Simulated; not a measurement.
**Mt²⁰⁺: atomic calculation**

System: the meitnerium ion Mt²⁰⁺ in the configuration [Xe] 4f14 5d10 5f8 6s1 6p2 (5f5/2: 6, 5f7/2: 2, 6p1/2: 2).
Method: Dirac Kohn-Sham, PBE, spin-unpolarised, spherical densities, finite nucleus (the in-house radial solver).

**Summary**

| quantity | value |
| --- | --- |
| outcome | converged |
| total energy | −43810.1987 hartree |
| kinetic energy | 60757.5234 hartree |
| electron–nucleus energy | −118197.1597 hartree |
| Hartree energy | 14275.7622 hartree |
| exchange–correlation energy | −646.324588 hartree |
| radius at density 0.001 e/bohr³ | 1.88 bohr |
| SCF iterations | 15 |
| hardware | 1 CPU thread, shared host |

**The input**
```
Z 109
configuration [Xe] 4f14 5d10 5f6 5f2 6s1 6p2 6p0
relativity Dirac
functional pbe,pbe
spin unpolarised
j_filling energy
nucleus finite rms 6.0196 fm
c 137.035999084
```

Energies in input and log are in hartree, lengths in bohr (the nuclear radius in fm).

**The program's output**
```
1s1/2   1   2.0000       -6549.99899615
2s1/2   1   2.0000       -1326.26343590
2p1/2   1   2.0000       -1291.21246230
2p3/2   1   4.0000        -949.59694576
3s1/2   1   2.0000        -364.54238841
3p1/2   1   2.0000        -347.47712515
3p3/2   1   4.0000        -265.39200017
3d3/2   1   4.0000        -238.55679395
3d5/2   1   6.0000        -224.04358802
4s1/2   1   2.0000        -113.98251471
4p1/2   1   2.0000        -105.70632850
4p3/2   1   4.0000         -82.51801004
4d3/2   1   4.0000         -69.58602731
4d5/2   1   6.0000         -65.72375959
4f5/2   1   6.0000         -48.75083659
4f7/2   1   8.0000         -47.62396122
5s1/2   1   2.0000         -40.33959208
5p1/2   1   2.0000         -36.67591535
5p3/2   1   4.0000         -29.98778132
5d3/2   1   4.0000         -24.55654980
5d5/2   1   6.0000         -23.54453997
5f5/2   1   6.0000         -17.01691977
5f7/2   1   2.0000         -16.78003067
6s1/2   1   1.0000         -18.15060487
6p1/2   1   2.0000         -16.65094791
6p3/2   1   0.0000         -14.59585830
Etot -43810.198727139024
Ekin 60757.52338678455
Encl -118197.15970010526
Eh 14275.762174235468
Exc -646.3245880537892
err 1.0391770125900255e-08
it 15
```

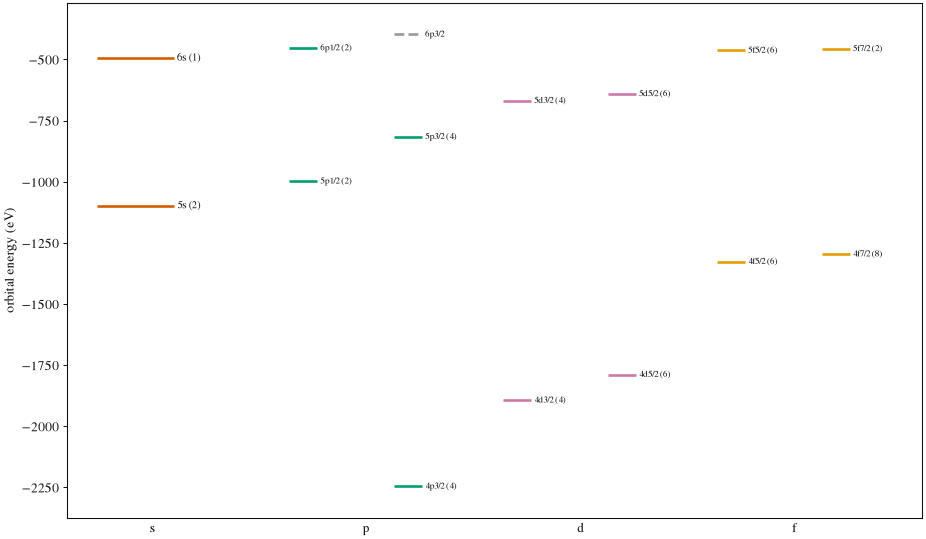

The outer levels are drawn by angular momentum (occupations in brackets, the lower j at the left of each column, empty levels dashed). The highest occupied level is 6p1/2 at −453.1 eV. The highest 6 occupied levels, from the top down, are 6p1/2 (−453.1 eV), 5f7/2 (−456.6 eV), 5f5/2 (−463.1 eV), 6s (−493.9 eV), 5d5/2 (−640.7 eV), 5d3/2 (−668.2 eV). The lowest empty level drawn is 6p3/2 at −397.2 eV. Spin-orbit splittings: 6p 55.9 eV, 5f 6.45 eV, 5d 27.5 eV, 5p 182.0 eV.

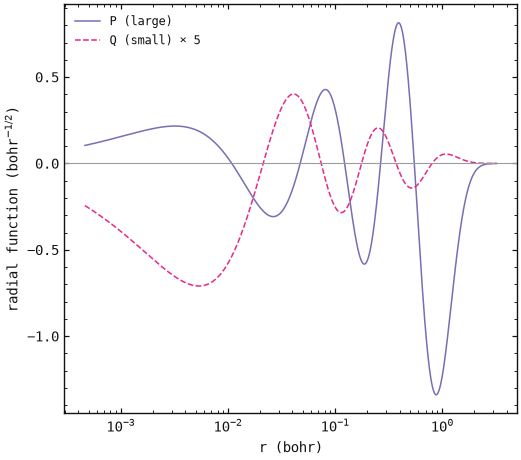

The large and small radial components of the 6s1/2 spinor. The spinor has κ = −1: the large component has l = 0 and 5 radial nodes (r = 0.0109, 0.0472, 0.123, 0.266 and 0.549 bohr), the small one has l = 1. The small component carries 0.091 % of the norm; ⟨r⟩ = 0.892 bohr and the eigenvalue is −493.9 eV.

Timing: the run behind this took 0.19 s (wall time) on one thread (processor not recorded).
